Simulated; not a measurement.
# Nudged elastic band of CH$_{6}$AlNO

CH$_{6}$AlNO, computed with UKS BLYP-D4/def2-SVP.

It belongs to a series of runs on one base structure; here: band between the two ends. Figures and captions count atoms from 1; the log counts them from 0 in places.

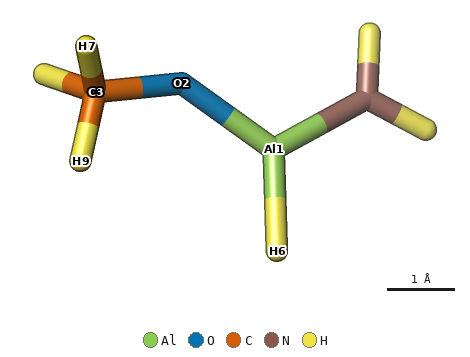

*The structure as given in the input (stick view, seen at a tilt; atoms are numbered from 1 in the order of the input). Sticks mark near contacts.*

Bond lengths as drawn: Al–H 1.59 Å, Al–N 1.78 Å, Al–O 1.72 Å, C–H 1.12 Å, C–O 1.41 Å and H–N 1.02 Å.

The input:
```yaml
crystal:
  periodic: [false, false, false]
  atoms:
    - { symbol: Al, position_ang: [-0.56111, -0.624048, 0.528337] }
    - { symbol: O, position_ang: [0.396567, 0.469681, -0.384381] }
    - { symbol: C, position_ang: [1.552169, 0.418015, -1.187181] }
    - { symbol: "N", position_ang: [-1.965708, 0.070037, 1.372474] }
    - { symbol: H, position_ang: [-2.238757, 1.055833, 1.353864] }
    - { symbol: H, position_ang: [-0.231087, -2.172266, 0.637199] }
    - { symbol: H, position_ang: [1.323094, 0.730192, -2.232866] }
    - { symbol: H, position_ang: [2.332538, 1.114839, -0.801187] }
    - { symbol: H, position_ang: [2.010968, -0.599292, -1.237946] }
    - { symbol: H, position_ang: [-2.618875, -0.46309, 1.951588] }
magnetization:
  spin_polarized: true
basis:
  gaussian: { orbitals: def2-SVP }
hamiltonian:
  xc: blyp
  dispersion: d4
neb:
  order_check: false
  images: 7
  f_tol: 0.05
  max_iterations: 60
  final_atoms:
    - { symbol: Al, position_ang: [-0.43662545, -1.01570129, 0.66999133] }
    - { symbol: O, position_ang: [0.88312368, -0.61913416, -0.34890797] }
    - { symbol: C, position_ang: [1.38449819, 0.46578792, -1.09017333] }
    - { symbol: "N", position_ang: [-1.70204956, 0.18148456, 1.0586168] }
    - { symbol: H, position_ang: [-1.74169318, 1.15170625, 0.73629736] }
    - { symbol: H, position_ang: [-0.49557511, -2.48160466, 1.25137957] }
    - { symbol: H, position_ang: [0.58102313, 1.10343652, -1.53176133] }
    - { symbol: H, position_ang: [2.02592333, 1.13065632, -0.4647295] }
    - { symbol: H, position_ang: [2.01453757, 0.0991294, -1.93156559] }
    - { symbol: H, position_ang: [-2.51336361, -0.01585985, 1.65075366] }
  initial_path:
    images:
      - { positions_ang: [[-0.56111, -0.624048, 0.528337], [0.396567, 0.469681, -0.384381], [1.552169, 0.418015, -1.187181], [-1.965708, 0.070037, 1.372474], [-2.238757, 1.055833, 1.353864], [-0.231087, -2.172266, 0.637199], [1.323094, 0.730192, -2.232866], [2.332538, 1.114839, -0.801187], [2.010968, -0.599292, -1.237946], [-2.618875, -0.46309, 1.951588]] }
      - { positions_ang: [[-0.66124492, -0.80656571, 0.60469428], [0.37255588, 0.37082711, -0.34268503], [1.48835735, 0.46887595, -1.14570416], [-1.95056036, 0.07634189, 1.27589489], [-1.87316131, 0.90960993, 1.10620327], [-0.30881215, -2.33430299, 0.7121012], [1.2080942, 0.81174747, -2.15685106], [2.20731607, 1.18753961, -0.71920742], [2.01190501, -0.48757754, -1.25659882], [-2.49465076, -0.19659473, 1.92205385]] }
      - { positions_ang: [[-0.76137983, -0.98908341, 0.68105156], [0.34854476, 0.27197321, -0.30098907], [1.42454569, 0.51973691, -1.10422732], [-1.93541273, 0.08264678, 1.17931577], [-1.50756563, 0.76338685, 0.85854255], [-0.3865373, -2.49633997, 0.7870034], [1.09309439, 0.89330295, -2.08083612], [2.08209415, 1.26024022, -0.63722783], [2.01284202, -0.37586307, -1.27525164], [-2.37042652, 0.06990054, 1.8925197]] }
      - { positions_ang: [[-0.86151475, -1.17160112, 0.75740885], [0.32453364, 0.17311932, -0.2592931], [1.36073404, 0.57059786, -1.06275048], [-1.92026509, 0.08895167, 1.08273666], [-1.14196994, 0.61716378, 0.61088182], [-0.46426245, -2.65837696, 0.8619056], [0.97809459, 0.97485842, -2.00482118], [1.95687222, 1.33294083, -0.55524825], [2.01377904, -0.26414861, -1.29390447], [-2.24620229, 0.33639581, 1.86298555]] }
      - { positions_ang: [[-0.96164967, -1.35411882, 0.83376613], [0.30052252, 0.07426542, -0.21759714], [1.29692239, 0.62145881, -1.02127364], [-1.90511746, 0.09525656, 0.98615755], [-0.77637426, 0.47094071, 0.36322109], [-0.5419876, -2.82041394, 0.9368078], [0.86309478, 1.0564139, -1.92880624], [1.8316503, 1.40564143, -0.47326866], [2.01471605, -0.15243414, -1.31255729], [-2.12197805, 0.60289108, 1.8334514]] }
      - { positions_ang: [[-0.83039361, -1.26951444, 0.79282243], [0.44617281, -0.09908447, -0.25042485], [1.31881634, 0.58254109, -1.03849856], [-1.85435048, 0.11681356, 1.00427236], [-1.01770399, 0.64113209, 0.45649016], [-0.53038448, -2.73571162, 1.01545074], [0.79257687, 1.06816955, -1.82954501], [1.88021856, 1.33689516, -0.47113387], [2.01467143, -0.08954326, -1.46730936], [-2.21982444, 0.44820335, 1.78777697]] }
      - { positions_ang: [[-0.69913756, -1.18491006, 0.75187873], [0.5918231, -0.27243437, -0.28325255], [1.34071029, 0.54362336, -1.05572348], [-1.80358351, 0.13837056, 1.02238717], [-1.25903372, 0.81132348, 0.54975923], [-0.51878135, -2.6510093, 1.09409368], [0.72205896, 1.07992521, -1.73028379], [1.92878682, 1.26814888, -0.46899908], [2.01462681, -0.02665237, -1.62206144], [-2.31767083, 0.29351562, 1.74210253]] }
      - { positions_ang: [[-0.5678815, -1.10030567, 0.71093503], [0.73747339, -0.44578427, -0.31608026], [1.36260424, 0.50470564, -1.07294841], [-1.75281653, 0.15992756, 1.04050199], [-1.50036345, 0.98151486, 0.64302829], [-0.50717823, -2.56630698, 1.17273662], [0.65154104, 1.09168086, -1.63102256], [1.97735508, 1.1994026, -0.46686429], [2.01458219, 0.03623852, -1.77681351], [-2.41551722, 0.13882789, 1.6964281]] }
      - { positions_ang: [[-0.43662545, -1.01570129, 0.66999133], [0.88312368, -0.61913416, -0.34890797], [1.38449819, 0.46578792, -1.09017333], [-1.70204956, 0.18148456, 1.0586168], [-1.74169318, 1.15170625, 0.73629736], [-0.49557511, -2.48160466, 1.25137957], [0.58102313, 1.10343652, -1.53176133], [2.02592333, 1.13065632, -0.4647295], [2.01453757, 0.0991294, -1.93156559], [-2.51336361, -0.01585985, 1.65075366]] }
```

Machine: 2 threads of Arm Neoverse V1, 24 GiB of memory available, shared host.

Launch command:
```bash
dft run input.yaml --threads 2 --pin off --max-ram 3072MiB --backend cpu --events-out ev --progress --plain --runs-dir out
```

The program's output:
```
Engine: dft, aarch64-unknown-linux-gnu
Functional definition: BLYP
  parameter beta = 0.0042
  parameter a = 0.04918
  parameter b = 0.132
  parameter c = 0.2533
  parameter d = 0.349
  exchange = b88_x(beta = beta)
  correlation = lyp_c(a = a, b = b, c = c, d = d)
1014 factors; their error is unknown
mean field evaluation 1: about -11246.9256 eV, gradient 6.3e1 eV
mean field evaluation 2: about -11179.2819 eV, gradient 1.3e2 eV
mean field evaluation 4: about -11262.9230 eV, gradient 1.1e1 eV
mean field evaluation 8: about -11263.4424 eV, gradient 2.4e-1 eV
mean field evaluation 16: about -11263.3976 eV, gradient 3.6e-4 eV
mean field -11263.39759846 eV, -413.9222271383 hartree, gradient 5.3e-5 eV, S^2 0.000000; 0 other end points of the search recorded, 0 dependent functions left out
the calculation of the forces begins
reference -11263.39794015 eV, -413.9222396951 hartree; 20, 20 occupied and 70, 70 virtual orbitals, 1014 factors
1014 factors; their error is unknown
mean field evaluation 32: about -11263.3787 eV, gradient 1.3e-3 eV
mean field -11263.37873032 eV, -413.9215337470 hartree, gradient 5.4e-5 eV, S^2 0.000000; 0 other end points of the search recorded, 0 dependent functions left out
[... from here on the field's lines of each further geometry are left out, up to the last ...]
NEB iter   1: max|band force component| = 1.250e1 eV/Å  barrier→ = 3.1989 eV  barrier← = 3.1861 eV  Δτ_max = 0.1959 Å  (259 SCF iters)
NEB iter   2: max|band force component| = 2.425e0 eV/Å  barrier→ = 2.4501 eV  barrier← = 2.4374 eV  Δτ_max = 0.2000 Å  (240 SCF iters)
NEB iter   3: max|band force component| = 2.880e0 eV/Å  barrier→ = 1.7989 eV  barrier← = 1.7862 eV  Δτ_max = 0.1005 Å  (229 SCF iters)
NEB iter   4: max|band force component| = 3.186e0 eV/Å  barrier→ = 1.5180 eV  barrier← = 1.5053 eV  Δτ_max = 0.2000 Å  (211 SCF iters)
NEB iter   5: max|band force component| = 2.969e0 eV/Å  barrier→ = 0.9620 eV  barrier← = 0.9493 eV  Δτ_max = 0.1992 Å  (213 SCF iters)
NEB iter   6: max|band force component| = 1.199e0 eV/Å  barrier→ = 0.5523 eV  barrier← = 0.5396 eV  Δτ_max = 0.2000 Å  (204 SCF iters)
NEB iter   7: max|band force component| = 8.600e-1 eV/Å  barrier→ = 0.3447 eV  barrier← = 0.3319 eV  Δτ_max = 0.1985 Å  (211 SCF iters)
NEB iter   8: max|band force component| = 8.836e-1 eV/Å  barrier→ = 0.2086 eV  barrier← = 0.1959 eV  Δτ_max = 0.1986 Å  (204 SCF iters)
NEB iter   9: max|band force component| = 1.005e0 eV/Å  barrier→ = 0.1391 eV  barrier← = 0.1264 eV  Δτ_max = 0.1931 Å  (204 SCF iters)
NEB iter  10: max|band force component| = 1.008e0 eV/Å  barrier→ = 0.1057 eV  barrier← = 0.0930 eV  Δτ_max = 0.2000 Å  (213 SCF iters)
NEB iter  11: max|band force component| = 6.563e-1 eV/Å  barrier→ = 0.1121 eV  barrier← = 0.0994 eV  Δτ_max = 0.2000 Å  (210 SCF iters)
NEB iter  12: max|band force component| = 4.833e-1 eV/Å  barrier→ = 0.0583 eV  barrier← = 0.0455 eV  CI = image 4  Δτ_max = 0.1562 Å  (216 SCF iters)
NEB iter  13: max|band force component| = 4.906e-1 eV/Å  barrier→ = 0.0519 eV  barrier← = 0.0392 eV  CI = image 3  Δτ_max = 0.1993 Å  (210 SCF iters)
NEB iter  14: max|band force component| = 1.424e-1 eV/Å  barrier→ = 0.0526 eV  barrier← = 0.0399 eV  CI = image 3  Δτ_max = 0.1068 Å  (207 SCF iters)
NEB iter  15: max|band force component| = 9.338e-2 eV/Å  barrier→ = 0.0560 eV  barrier← = 0.0433 eV  CI = image 3  Δτ_max = 0.0642 Å  (203 SCF iters)
NEB iter  16: max|band force component| = 5.368e-2 eV/Å  barrier→ = 0.0550 eV  barrier← = 0.0423 eV  CI = image 3  Δτ_max = 0.0731 Å  (205 SCF iters)
NEB iter  17: max|band force component| = 7.752e-2 eV/Å  barrier→ = 0.0548 eV  barrier← = 0.0421 eV  CI = image 3  Δτ_max = 0.0365 Å  (191 SCF iters)
the calculation of the forces begins
reference -11263.37730622 eV, -413.9214814121 hartree; 20, 20 occupied and 70, 70 virtual orbitals, 1014 factors
1014 factors; their error is unknown
mean field evaluation 1120: about -11263.3482 eV, gradient 1.2e-1 eV
mean field -11263.34824090 eV, -413.9204132816 hartree, gradient 1.5e-5 eV, S^2 0.000000; 1 other end points of the search recorded, 0 dependent functions left out
the calculation of the forces begins
reference -11263.34858176 eV, -413.9204258078 hartree; 20, 20 occupied and 70, 70 virtual orbitals, 1014 factors
NEB iter  18: max|band force component| = 4.777e-2 eV/Å  barrier→ = 0.0548 eV  barrier← = 0.0421 eV  CI = image 3  Δτ_max = 0.0000 Å  (403 SCF iters)
```

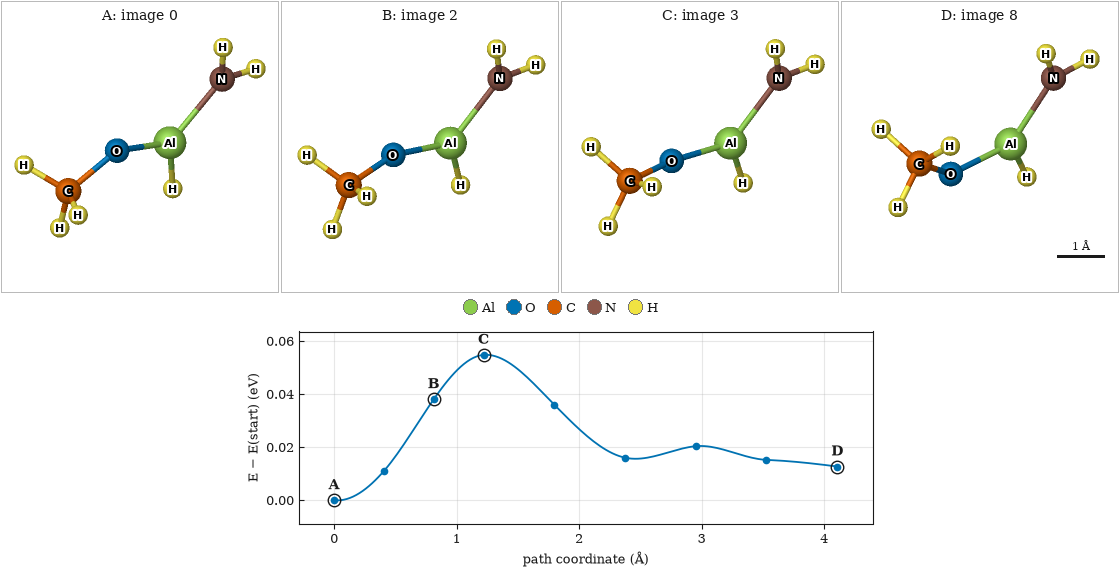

*Images of the last band (counted from 0; ball-and-stick, seen at a tilt) above the energy along the path; the line is a cubic interpolation that uses the forces.*

The highest image is number 3, 0.055 eV above the start and 0.042 eV above the end (the climbing image); the end lies 0.013 eV above the start. The path is 4.11 Å long. The band converged in 18 iterations.

```
Total energy: -11263.66335470 eV, -413.9319935001 hartree
Atom 0 at    -0.569385    -0.841198     0.627627 Å, force    -0.014149     0.004102    -0.010290 eV/Å
Atom 1 at     0.666138    -0.124646    -0.274961 Å, force    -0.008057     0.006202     0.000751 eV/Å
Atom 2 at     1.558807     0.432535    -1.184628 Å, force     0.010184    -0.001171     0.006406 eV/Å
Atom 3 at    -1.898299     0.161554     1.267307 Å, force     0.013521    -0.016303     0.000252 eV/Å
Atom 4 at    -2.005927     1.171918     1.147561 Å, force     0.000845     0.003448    -0.000328 eV/Å
Atom 5 at    -0.560784    -2.393572     0.933554 Å, force     0.003987     0.001041     0.005925 eV/Å
Atom 6 at     1.032527     0.946436    -2.023822 Å, force    -0.001840    -0.003629     0.000187 eV/Å
Atom 7 at     2.213751     1.191701    -0.696203 Å, force     0.001106     0.001560     0.001558 eV/Å
Atom 8 at     2.227827    -0.338899    -1.634168 Å, force    -0.004201     0.000360    -0.003757 eV/Å
Atom 9 at    -2.664857    -0.205929     1.837634 Å, force    -0.001397     0.004389    -0.000703 eV/Å
Dipole moment:    -0.115718     0.254703    -0.021015 e Å
this run last wrote the band of iteration 18 to [file]
```

The last band as extended XYZ (Å, eV, eV/Å):
```
10
Properties=species:S:1:pos:R:3:forces:R:3 image=0 energy=-11263.71780
Al   -0.5611   -0.6240    0.5283    0.0130  -0.0007   0.0044
O     0.3966    0.4697   -0.3844    0.0117  -0.0084  -0.0104
C     1.5522    0.4180   -1.1872    0.0126   0.0015  -0.0054
N    -1.9657    0.0700    1.3725   -0.0037  -0.0022   0.0023
H    -2.2388    1.0558    1.3539   -0.0014   0.0067  -0.0027
H    -0.2311   -2.1723    0.6372   -0.0036   0.0059  -0.0029
H     1.3231    0.7302   -2.2329   -0.0006  -0.0016   0.0160
H     2.3325    1.1148   -0.8012   -0.0183  -0.0140  -0.0039
H     2.0110   -0.5993   -1.2379   -0.0102   0.0160   0.0033
H    -2.6189   -0.4631    1.9516    0.0005  -0.0034  -0.0006
10
Properties=species:S:1:pos:R:3:forces:R:3 image=1 energy=-11263.70676
Al   -0.5525   -0.7147    0.5822    0.0045   0.0131  -0.0045
O     0.4686    0.3161   -0.3176   -0.0114   0.0255  -0.0059
C     1.5558    0.4347   -1.1930   -0.0036  -0.0028   0.0012
N    -1.9534    0.0828    1.3381   -0.0043  -0.0066   0.0056
H    -2.1636    1.0810    1.2557   -0.0110  -0.0019   0.0093
H    -0.3140   -2.2716    0.7697    0.0139   0.0106  -0.0155
H     1.2281    0.8475   -2.1755    0.0155  -0.0095  -0.0094
H     2.3177    1.1374   -0.7831    0.0068  -0.0078   0.0014
H     2.0715   -0.5344   -1.3941   -0.0131  -0.0136   0.0140
H    -2.6584   -0.3788    1.9175    0.0028  -0.0070   0.0038
10
Properties=species:S:1:pos:R:3:forces:R:3 image=2 energy=-11263.67974
Al   -0.5615   -0.7909    0.6112    0.0072   0.0028   0.0027
O     0.5689    0.1177   -0.2675   -0.0176   0.0435  -0.0030
C     1.5613    0.4406   -1.1915    0.0030  -0.0072  -0.0007
N    -1.9301    0.1144    1.3041   -0.0129  -0.0066   0.0085
H    -2.0776    1.1215    1.1983   -0.0063  -0.0028   0.0070
H    -0.4428   -2.3518    0.8582    0.0133   0.0066  -0.0174
H     1.1230    0.9049   -2.1064    0.0218  -0.0038  -0.0108
H     2.2773    1.1792   -0.7617    0.0093  -0.0019  -0.0068
H     2.1566   -0.4444   -1.5199   -0.0153  -0.0226   0.0141
H    -2.6753   -0.2914    1.8752   -0.0025  -0.0081   0.0064
10
Properties=species:S:1:pos:R:3:forces:R:3 image=3 energy=-11263.66301
Al   -0.5694   -0.8412    0.6276   -0.0141   0.0041  -0.0103
O     0.6661   -0.1246   -0.2750   -0.0081   0.0062   0.0008
C     1.5588    0.4325   -1.1846    0.0102  -0.0012   0.0064
N    -1.8983    0.1616    1.2673    0.0135  -0.0163   0.0003
H    -2.0059    1.1719    1.1476    0.0008   0.0034  -0.0003
H    -0.5608   -2.3936    0.9336    0.0040   0.0010   0.0059
H     1.0325    0.9464   -2.0238   -0.0018  -0.0036   0.0002
H     2.2138    1.1917   -0.6962    0.0011   0.0016   0.0016
H     2.2278   -0.3389   -1.6342   -0.0042   0.0004  -0.0038
H    -2.6649   -0.2059    1.8376   -0.0014   0.0044  -0.0007
10
Properties=species:S:1:pos:R:3:forces:R:3 image=4 energy=-11263.68174
Al   -0.5754   -0.9038    0.6009   -0.0201  -0.0156  -0.0008
O     0.7008   -0.4463   -0.4220    0.0261  -0.0049   0.0280
C     1.5147    0.4134   -1.1633   -0.0250  -0.0085  -0.0361
N    -1.8018    0.2289    1.2343    0.0233  -0.0039  -0.0120
H    -1.8692    1.2376    1.0780    0.0133   0.0022  -0.0163
H    -0.6731   -2.4304    0.9947   -0.0112  -0.0018   0.0085
H     0.9438    0.9578   -1.9528   -0.0062   0.0094   0.0109
H     2.0142    1.1829   -0.5278   -0.0229  -0.0099   0.0228
H     2.3184   -0.1621   -1.6774    0.0106   0.0222  -0.0029
H    -2.5727   -0.0781    1.8353    0.0122   0.0108  -0.0021
10
Properties=species:S:1:pos:R:3:forces:R:3 image=5 energy=-11263.70174
Al   -0.5302   -0.9998    0.5936   -0.0043   0.0056   0.0055
O     0.7910   -0.6293   -0.4293   -0.0009  -0.0040   0.0049
C     1.4239    0.4247   -1.1086    0.0048  -0.0006  -0.0078
N    -1.6842    0.2436    1.1509    0.0079  -0.0115  -0.0044
H    -1.6698    1.2418    0.9267    0.0038   0.0046  -0.0041
H    -0.7002   -2.5041    1.0401   -0.0015  -0.0019   0.0000
H     0.7504    0.9216   -1.8470   -0.0051   0.0025   0.0027
H     1.7951    1.2172   -0.4157   -0.0068  -0.0016   0.0055
H     2.3047    0.0429   -1.6725   -0.0013   0.0035   0.0004
H    -2.4810    0.0413    1.7617    0.0033   0.0034  -0.0027
10
Properties=species:S:1:pos:R:3:forces:R:3 image=6 energy=-11263.69742
Al   -0.5100   -1.0820    0.5625   -0.0180  -0.0096  -0.0118
O     0.7863   -0.7351   -0.5112   -0.0047   0.0129  -0.0090
C     1.3293    0.4378   -1.0740    0.0339  -0.0207   0.0312
N    -1.5573    0.2477    1.1284    0.0184   0.0467  -0.0253
H    -1.4642    1.2240    0.8326   -0.0173  -0.0113   0.0295
H    -0.7321   -2.5797    1.0046    0.0037  -0.0043   0.0054
H     0.6920    0.8484   -1.8928   -0.0013  -0.0120  -0.0114
H     1.4646    1.2519   -0.3219    0.0040   0.0239  -0.0115
H     2.3310    0.2248   -1.5096   -0.0018  -0.0019  -0.0132
H    -2.3398    0.1620    1.7813   -0.0169  -0.0238   0.0161
10
Properties=species:S:1:pos:R:3:forces:R:3 image=7 energy=-11263.70257
Al   -0.4789   -1.0231    0.6232   -0.0027   0.0026  -0.0003
O     0.8307   -0.6437   -0.4153    0.0005   0.0004   0.0031
C     1.3851    0.4492   -1.1051    0.0009   0.0022  -0.0010
N    -1.6670    0.2137    1.1193    0.0023  -0.0043  -0.0002
H    -1.6704    1.1999    0.8460    0.0000   0.0009  -0.0001
H    -0.6012   -2.5133    1.1284   -0.0001  -0.0001  -0.0004
H     0.6515    0.9438   -1.7862    0.0002  -0.0014   0.0010
H     1.7725    1.2346   -0.4130    0.0013   0.0000  -0.0008
H     2.2411    0.1125   -1.7319   -0.0015  -0.0005  -0.0010
H    -2.4636    0.0264    1.7346   -0.0009   0.0002  -0.0002
10
Properties=species:S:1:pos:R:3:forces:R:3 image=8 energy=-11263.70508
Al   -0.4366   -1.0157    0.6700    0.0017  -0.0010   0.0017
O     0.8831   -0.6191   -0.3489    0.0091   0.0017  -0.0050
C     1.3845    0.4658   -1.0902   -0.0014  -0.0007   0.0057
N    -1.7021    0.1815    1.0586   -0.0007  -0.0058   0.0013
H    -1.7417    1.1517    0.7363   -0.0017   0.0089  -0.0012
H    -0.4956   -2.4816    1.2514   -0.0008  -0.0003   0.0014
H     0.5810    1.1034   -1.5318   -0.0018   0.0010   0.0008
H     2.0259    1.1307   -0.4647    0.0040  -0.0017  -0.0018
H     2.0145    0.0991   -1.9316   -0.0003  -0.0007  -0.0046
H    -2.5134   -0.0159    1.6508   -0.0081  -0.0013   0.0020
```

Results in brief:

| quantity | value |
| --- | --- |
| outcome | converged |
| highest image above the start | 0.055 eV |
| highest image above the end | 0.042 eV |
| wall time | 4.8 min (CPU time 9.3 min) |
| peak memory | 0.15 GiB |

Remarks:

Whether the highest image is a saddle point, and of what order, was not checked.
